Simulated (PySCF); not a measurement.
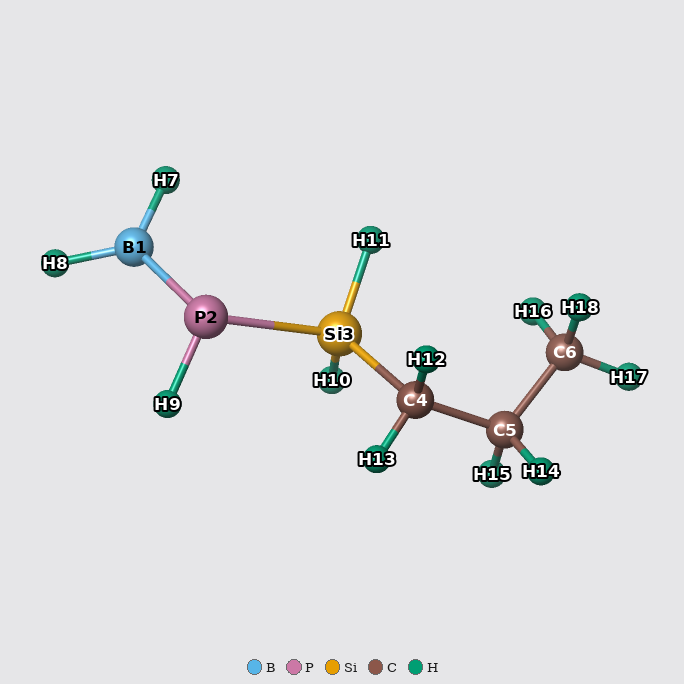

Computed geometry: PBE0-D3(BJ)/def2-SVP optimisation. No frequency run is at hand to confirm it as a minimum. Properties computed with B3LYP/pcJ-1 indirect spin-spin coupling, non-relativistic, gas phase (PySCF 2.14.0). Isotopes: 11B, 13C, 1H, 31P, 29Si.

Give the spin–spin coupling constants of these pairs, with the number of bonds between them: Si3/H10, Si3/H11, B1/H9, P2/H10, P2/H8, P2/H11, Si3/H13, P2/C5, Si3/H8, Si3/H14, Si3/C6.

| pair | bonds apart | J (Hz) |
| --- | --- | --- |
| Si3, H10 | 1 | −216.5 |
| Si3, H11 | 1 | −218.2 |
| B1, H9 | 2 | −1.6 |
| P2, H10 | 2 | −4.6 |
| P2, H8 | 2 | −3.0 |
| P2, H11 | 2 | 43.5 |
| Si3, H13 | 2 | 8.0 |
| P2, C5 | 3 | 8.9 |
| Si3, H8 | 3 | −7.2 |
| Si3, H14 | 3 | −20.7 |
| Si3, C6 | 3 | −3.3 |

Time and hardware: the B3LYP/pcJ-1 indirect spin-spin coupling run behind this (18 atoms in its input) took 2.1 min (wall time) on one thread of Arm Neoverse V1, with a peak memory of 1.3 GiB. The host was shared with other jobs.
